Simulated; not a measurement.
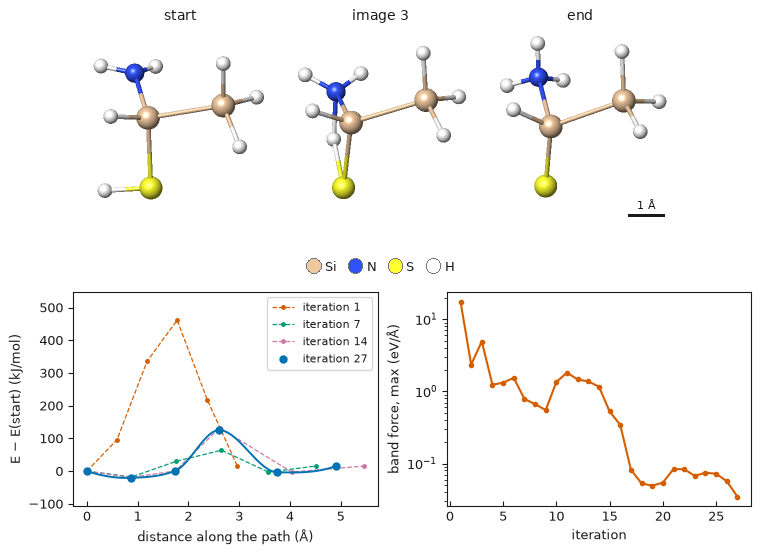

A search for the minimum-energy path of Si$_{2}$NH$_{7}$S by the nudged elastic band. Images are numbered from 0 (start) to 5 (end). The plot follows the band through its iterations. The picture is a ball-and-stick view, seen at a tilt.

Theory: RHF/6-31G.

Input
```yaml
crystal:
  periodic: [false, false, false]
  atoms:
    - {symbol: Si, position_ang: [-0.048188, 0.365737, -0.477161]}
    - {symbol: N, position_ang: [1.232956, 1.226028, 0.273467]}
    - {symbol: S, position_ang: [0.472232, -1.029032, -2.035725]}
    - {symbol: H, position_ang: [0.905423, -0.096002, -2.900977]}
    - {symbol: H, position_ang: [-0.927768, 1.410276, -1.063039]}
    - {symbol: Si, position_ang: [-1.128258, -0.951852, 1.127789]}
    - {symbol: H, position_ang: [1.594065, 2.063492, -0.155105]}
    - {symbol: H, position_ang: [1.959080, 0.729517, 0.765233]}
    - {symbol: H, position_ang: [-0.115575, -1.758698, 1.864105]}
    - {symbol: H, position_ang: [-2.106395, -1.876922, 0.497241]}
    - {symbol: H, position_ang: [-1.837571, -0.082544, 2.104170]}
basis:
  gaussian: {orbitals: 6-31G}
hamiltonian: {xc: hf}
neb:
  images: 4
  climbing: true
  max_iterations: 40
  initial_path: linear
  final_atoms:
    - {symbol: Si, position_ang: [-0.363749, 0.022674, -0.951536]}
    - {symbol: N, position_ang: [1.297198, 0.892484, -0.340464]}
    - {symbol: S, position_ang: [0.215209, -1.170592, -2.425264]}
    - {symbol: H, position_ang: [1.708266, 1.312306, -1.172143]}
    - {symbol: H, position_ang: [-1.084079, 1.315271, -1.189751]}
    - {symbol: Si, position_ang: [-1.109570, -0.877488, 1.087796]}
    - {symbol: H, position_ang: [1.210509, 1.596181, 0.389662]}
    - {symbol: H, position_ang: [1.934020, 0.159834, -0.035992]}
    - {symbol: H, position_ang: [-0.119587, -1.871031, 1.591007]}
    - {symbol: H, position_ang: [-2.421359, -1.549702, 0.903127]}
    - {symbol: H, position_ang: [-1.266858, 0.170063, 2.143559]}
```

Run as
```bash
dft run in.yaml --threads 4 --pin off --events-out ev --progress --plain --max-ram 9574MiB
```

Q: Judge this run.

A: The run is converged, with reservations. The band converged in 27 iterations. The largest component of the band force went from 18 to 0.035 eV/Å. The climbing image converged on the top of the path. The largest force component is 2.13 eV/Å at the start and 2.30 eV/Å at the end; unless such forces sit on atoms held in place, that end is no minimum, and the barrier measured from it can be far off. The first iteration put the highest image at 461.4 kJ/mol. Relative to the start the highest point is image 3 at +125.1 kJ/mol and the end lies at +15.4 kJ/mol, but the profile dips to −20.5 kJ/mol at image 1 on the way, so an end point isn't at the bottom of its valley along this path.

Limits of the set-up: the basis has no polarisation functions, which atoms past neon need; Hartree-Fock leaves out electron correlation.

Time and hardware: a run of the calculation behind this (11 atoms in its input) needed 76 s of wall time on 4 threads of Arm Neoverse V1. The host was shared, so the time is rough. The program was a development build.
